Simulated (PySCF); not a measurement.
**NMR shielding calculation, with input and output: C7H9FSi**

The run: NMR shielding calculation of C7H9FSi, SMILES FCc1ccccc1[SiH3]. Method and program: GIAO PBE0/pcSseg-1 NMR shielding, non-relativistic, gas phase (PySCF 2.14.0).

The geometry comes from this level: GFN2-xTB. Figures and captions count atoms from 1; the log counts them from 0 in places.

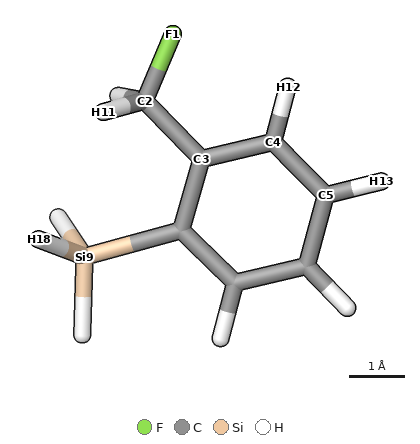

**Figure 1.** The structure (stick view, seen at a tilt; atoms are numbered from 1 in the order of the input).

Input file:
```
{"job": {"xc": "PBE0", "basis": "pcSseg-1", "kind": "nmr", "pop": false}, "charge": 0, "multiplicity": 1}
F     -0.007640     3.098281     0.328650
C     -0.710445     1.940535     0.109259
C      0.173983     0.725026     0.100102
C      1.539330     0.856831     0.301640
C      2.361230    -0.256936     0.294644
C      1.814820    -1.509845     0.084921
C      0.451937    -1.637857    -0.115177
C     -0.396232    -0.534459    -0.112655
Si    -2.247381    -0.775607    -0.389496
H     -1.220374     2.062684    -0.853801
H     -1.460365     1.874665     0.906597
H      1.959598     1.837931     0.464440
H      3.423284    -0.142714     0.453117
H      2.447404    -2.385372     0.077030
H      0.032144    -2.620391    -0.277844
H     -2.673622    -0.033003    -1.579743
H     -2.504472    -2.202394    -0.580385
H     -2.991958    -0.291055     0.777044
```

The first line tells a small driver script what to run in PySCF; the rest is the geometry in Å.

Machine: 1 CPU thread, shared host.

Run as:
```bash
OMP_NUM_THREADS=1 python <driver script> task.json out
```

Output:
```
coarse grid: 15896 points
cycle   1  E = -660.7694722066  dE =  1.321e+00  |g| = 5.222e-01  |ddm| = 4.137e+00
cycle   2  E = -660.7404829433  dE =  2.899e-02  |g| = 6.870e-01  |ddm| = 1.266e+00
cycle   3  E = -660.8247730761  dE = -8.429e-02  |g| = 6.957e-02  |ddm| = 6.823e-01
cycle   4  E = -660.8253463462  dE = -5.733e-04  |g| = 4.545e-02  |ddm| = 1.150e-01
cycle   5  E = -660.8258690877  dE = -5.227e-04  |g| = 1.097e-02  |ddm| = 6.104e-02
cycle   6  E = -660.8258965915  dE = -2.750e-05  |g| = 3.983e-03  |ddm| = 1.355e-02
cycle   7  E = -660.8259005894  dE = -3.998e-06  |g| = 5.524e-04  |ddm| = 4.463e-03
final grid: 150336 points
cycle   8  E = -660.8859210940  dE = -4.151e-05  |g| = 7.307e-03  |ddm| = 5.235e-02
cycle   9  E = -660.8859170719  dE =  4.022e-06  |g| = 8.688e-03  |ddm| = 1.909e-02
cycle  10  E = -660.8859348395  dE = -1.777e-05  |g| = 1.035e-03  |ddm| = 1.012e-02
cycle  11  E = -660.8859349989  dE = -1.594e-07  |g| = 2.956e-04  |ddm| = 1.210e-03
cycle  12  E = -660.8859350142  dE = -1.527e-08  |g| = 1.172e-04  |ddm| = 3.640e-04
cycle  13  E = -660.8859350177  dE = -3.519e-09  |g| = 3.246e-05  |ddm| = 1.572e-04
cycle  14  E = -660.8859350180  dE = -2.556e-10  |g| = 8.806e-06  |ddm| = 4.241e-05
```

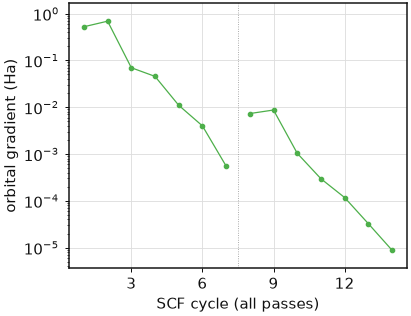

**Figure 2.** Convergence of the self-consistent field: orbital gradient against the SCF cycle. The dotted line marks the change from a coarse to the final integration grid. The first 7 cycles use a coarse grid, the final grid takes over at cycle 8, and the field converges after 14 cycles in all.

```
converged SCF energy = -660.8859350180

GIAO shielding tensors (ppm)
atom      isotropic    diamagn.    paramagn.     s11        s22        s33       span
  0 F      437.567     470.769     -33.202    411.488    424.382    476.831     65.343
  1 C      100.755     241.463    -140.707     66.781     80.111    155.374     88.594
  2 C       35.941     261.637    -225.696    -69.581     16.340    161.064    230.645
  3 C       58.902     248.341    -189.440    -50.137     39.273    187.570    237.706
  4 C       50.075     255.213    -205.138    -62.719     33.796    179.148    241.867
  5 C       55.157     254.162    -199.006    -54.899     42.684    177.685    232.584
  6 C       44.577     252.195    -207.618    -70.742     38.684    165.788    236.530
  7 C       58.337     258.617    -200.280    -34.280     17.411    191.881    226.161
  8 Si     424.187     881.926    -457.739    376.531    429.058    466.973     90.442
  9 H       25.797      28.949      -3.152     19.912     26.973     30.507     10.595
 10 H       25.799      28.944      -3.145     19.917     26.979     30.502     10.585
 11 H       23.746      32.081      -8.334     19.196     22.847     29.196     10.000
 12 H       23.865      30.064      -6.199     20.489     24.284     26.822      6.334
 13 H       24.152      30.236      -6.084     20.711     24.826     26.919      6.208
 14 H       23.863      32.217      -8.354     19.668     23.301     28.619      8.951
 15 H       27.214      29.411      -2.197     23.404     26.250     31.988      8.584
 16 H       27.399      29.408      -2.008     23.271     26.495     32.431      9.160
 17 H       27.214      29.408      -2.194     23.412     26.234     31.996      8.584
```

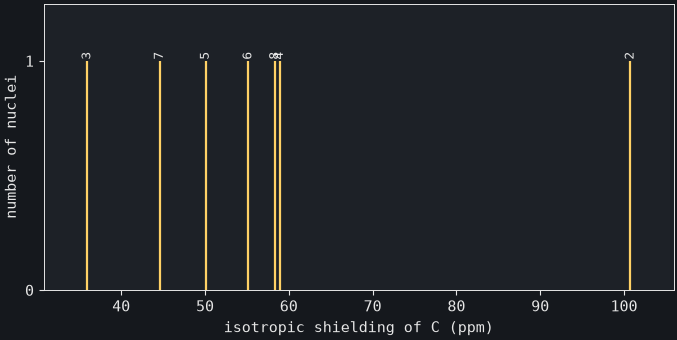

**Figure 3.** Isotropic shieldings of the carbon nuclei in this fixed geometry, labelled by atom number; shielding grows to the right, so chemical shift grows to the left. The least shielded is C3 (35.9 ppm), the most shielded C2 (100.8 ppm).

Key numbers:

```csv
quantity,value
outcome,converged
total energy,−660.885935 hartree
HOMO,−7.35 eV
LUMO,−0.76 eV
dipole moment,1.33 D
"isotropic shielding, F",437.6 ppm
"isotropic shielding, C",35.9 to 100.8 ppm
"isotropic shielding, Si",424.2 ppm
"isotropic shielding, H",23.7 to 27.4 ppm
wall time,31 s
peak memory,1 GiB
```

Hardware used: one thread of Arm Neoverse V1. The machine was shared with other jobs.
